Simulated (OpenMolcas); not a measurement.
**Multiconfigurational calculation for Re⁶⁺ complex**

Re⁶⁺ with 6 ligands (F; octahedron, 1.86 Å), with no charges around it. Computed at this level: state-averaged SS-CASPT2, IPEA shift 0.25, imaginary shift 0.1 hartree, closed shells 5s 5p of the metal and the valence shells of the ligands correlated, active space 1 electron in the shell 5d, basis ANO-RCC-VTZP on the metal and ANO-RCC-VDZP on the ligands, DKH2 scalar Hamiltonian, spin-orbit coupling by RASSI with atomic mean-field integrals (OpenMolcas).

## Input
```
&GATEWAY
Coord
7

Re 0.0 0.0 0.0
F 1.860000 0.000000 0.000000
F 0.000000 1.860000 0.000000
F -1.860000 0.000000 0.000000
F 0.000000 -1.860000 0.000000
F 0.000000 0.000000 1.860000
F 0.000000 0.000000 -1.860000
Basis=Re.ANO-RCC-VTZP,F.ANO-RCC-VDZP
Group=XYZ
NoMove
AngMom=0.0 0.0 0.0
AMFI
RICD
&SEWARD
&RASSCF
FileOrb=start.orb
Symmetry=1
Spin=2
nActEl=1 0 0
Inactive=30 34
Ras2=5 0
CIRoot=5 5 1
SDav=5
CIMx=300
Iter=150 100
PrWF=0.3
OrbListing=Nothing
MaxOrb=0
LevShft=1.0
>>> COPY $Project.JobIph JOB001
&RASSI
NrOfJobIphs=1 5
1 2 3 4 5
IphNames
JOB001
EJob
SpinOrbit
DIPRint=1.0
SOCoupling=1000.0
Subsets=2
Property=9
'ANGMOM' 1 'ANGMOM' 2 'ANGMOM' 3 'MLTPL  1' 1 'MLTPL  1' 2 'MLTPL  1' 3
'AMFI' 1 'AMFI' 2 'AMFI' 3
SOProperty=3
'ANGMOM' 1 'ANGMOM' 2 'ANGMOM' 3
>>> COPY JOB001 $Project.JobIph
&CASPT2
Multistate=5 1 2 3 4 5
NoMult
Frozen=17 19
IPEA=0.25
Imaginary=0.1
MaxIter=60
WThr=0.0 0.3 0.05
PrWF=0.5
NoMix
```

The file start.orb holds starting orbitals from an earlier step. A driver script formed the levels outside the program, from RASSI's spin-orbit matrix and the CASPT2 energies (for multi-state variants, the effective Hamiltonian), averaged over the components of each term or state. The log and the time are those of the CASPT2 step.

Launched with:
```bash
OMP_NUM_THREADS=1 MOLCAS_MEM=2457 MOLCAS_PROJECT=a pymolcas a.inp > a.log  # once for each step of the input, in one work folder
```

## Output (extracts)
```
--- CASPT2 ---
Orbital specifications:
      -----------------------

      Symmetry species                           1   2
                                                ag  au
      Frozen orbitals                           17  19
      Inactive orbitals                         13  15
      Active orbitals                            5   0
      Secondary orbitals                        58  61
      Deleted orbitals                           0   0
      Number of basis functions                 93  95
Type of calculation                        SS-CASPT2
      Fock operator                              state-specific
      IPEA shift                                 0.25
      Real shift                                 0.00
      Imaginary shift                            0.10
      The input orbitals will be transformed to quasi-canonical
Reference energy:      -17274.0087001550
      E2 (Non-variational):      -1.7697587850
      Shift correction:          -0.0017873082
      E2 (Variational):          -1.7715460932
      Total energy:          -17275.7802462482
      Residual norm:              0.0000000770
      Reference weight:           0.67582
      Contributions to the CASPT2 correlation energy
      Active & Virtual Only:          0.0000000038
      One Inactive Excited:          -0.0778366011
      Two Inactive Excited:          -1.6919221877
Reference energy:      -17274.0087001549
      E2 (Non-variational):      -1.7697592625
      Shift correction:          -0.0017873153
      E2 (Variational):          -1.7715465778
      Total energy:          -17275.7802467327
      Residual norm:              0.0000000770
      Reference weight:           0.67582
      Contributions to the CASPT2 correlation energy
      Active & Virtual Only:          0.0000000038
      One Inactive Excited:          -0.0778368092
      Two Inactive Excited:          -1.6919224571
::    CASPT2 Root  1     Total energy: -17275.78024625
::    CASPT2 Root  2     Total energy: -17275.78024673
::    CASPT2 Root  3     Total energy: -17275.78011157
::    CASPT2 Root  4     Total energy: -17275.57851131
::    CASPT2 Root  5     Total energy: -17275.57849223
```

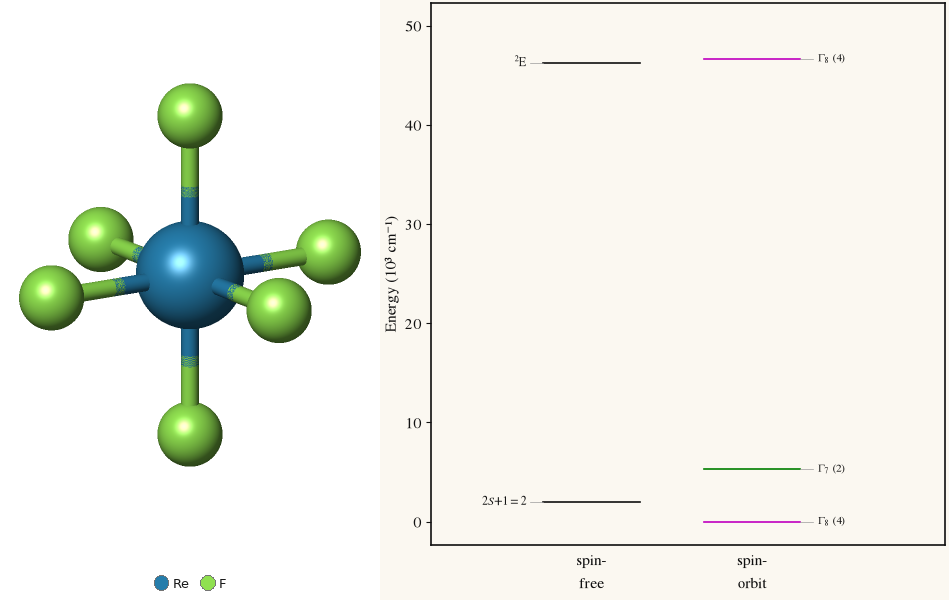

Figure 1. Re⁶⁺ (5d) with 6 ligands, F⁻, at 1.86 Å (arrangement: octahedron, Oh), and its levels. Labels give the representation in O, Td, D4 or D3 as the site allows (double group for half-integer spin) where it could be assigned and, in brackets, the degeneracy; spin-free states, where drawn, share the zero of the spin-orbit levels. The ground level is Γ₈, 4-fold degenerate, 100 % from states of spin multiplicity 2. The next level lies at 5,270 cm⁻¹ (Γ₇). A ligand-field fit to the spin-free states gives |10Dq| = 44,300 cm⁻¹.

## Results in brief

| quantity | value |
| --- | --- |
| outcome | converged |
| energy of the lowest spin-free term | −17275.78020 hartree |
| energy of the lowest spin-orbit level | −17275.78933 hartree |
| CASPT2 correlation energy | −1.7715 hartree |
| largest spread among components of a term | 29.7 cm⁻¹ |
| lowest reference weight | 0.672 |
| hardware | 1 thread of Arm Neoverse V2, 128 GiB of memory available, shared host |
| wall time | 34 s |
| peak memory | 0.65 GiB |

## Remarks

Caveats: covalent bonds, ligand orbitals missing from the active space; distances are set from ionic radii, not optimised.
